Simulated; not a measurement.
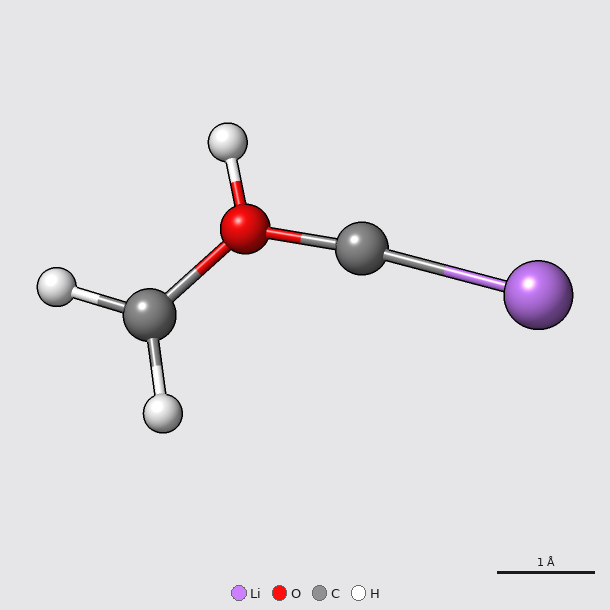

The picture shows the input geometry.

Input file:

```yaml
crystal:
  periodic: [false, false, false]
  atoms:
    - {symbol: Li, position_ang: [-0.418710, -3.157459, 0.643209]}
    - {symbol: O, position_ang: [0.394964, 0.051484, 0.252263]}
    - {symbol: C, position_ang: [0.132882, -1.213784, 0.446296]}
    - {symbol: C, position_ang: [-0.314878, 0.918953, -0.482891]}
    - {symbol: H, position_ang: [1.192345, 0.381620, 0.695087]}
    - {symbol: H, position_ang: [0.007332, 1.948475, -0.566969]}
    - {symbol: H, position_ang: [-1.216585, 0.614998, -1.003999]}
basis:
  gaussian: {orbitals: def2-SVP}
hamiltonian: {xc: pbe, dispersion: d4}
relax: {f_tol: 0.03, max_steps: 250}
```

It was started with:

```sh
dft run in.yaml --threads 2 --pin off --events-out ev --progress --plain --max-ram 4352MiB
```

Result (its end):

```
769 factors; their error is unknown
mean field -4357.77325433 eV, -160.1452132918 hartree, gradient 1.2e-5 eV, S^2 0.000000; 2 other end points of the search recorded, 0 dependent functions left out
the calculation of the forces begins
reference -4357.77329461 eV, -160.1452147720 hartree; 13, 13 occupied and 53, 53 virtual orbitals, 769 factors
Total energy: -4357.86804891 eV, -160.1486969283 hartree
Atom 0 at    -0.408002    -3.003030     0.757655 Å, force    -0.010438     0.003716    -0.001276 eV/Å
Atom 1 at     0.371896    -0.044653     0.201372 Å, force    -0.005213     0.027022    -0.013489 eV/Å
Atom 2 at     0.066132    -1.282229     0.480041 Å, force     0.023879    -0.004376     0.002066 eV/Å
Atom 3 at    -0.152432     0.987422    -0.784404 Å, force     0.007339    -0.029726     0.003817 eV/Å
Atom 4 at     1.255368     0.381760     0.506859 Å, force    -0.001500    -0.011516     0.005964 eV/Å
Atom 5 at    -0.191298     1.905168    -0.154562 Å, force    -0.008111     0.007824     0.004308 eV/Å
Atom 6 at    -1.164314     0.599850    -1.023965 Å, force    -0.005957     0.007056    -0.001390 eV/Å
Dipole moment:    -0.053310    -0.936295     0.617954 e Å
```

The calculation behind this (7 atoms in its input) needed 14 s of wall time on 2 threads of Arm Neoverse V2. The host was shared, so the time is rough. The program was a development build.
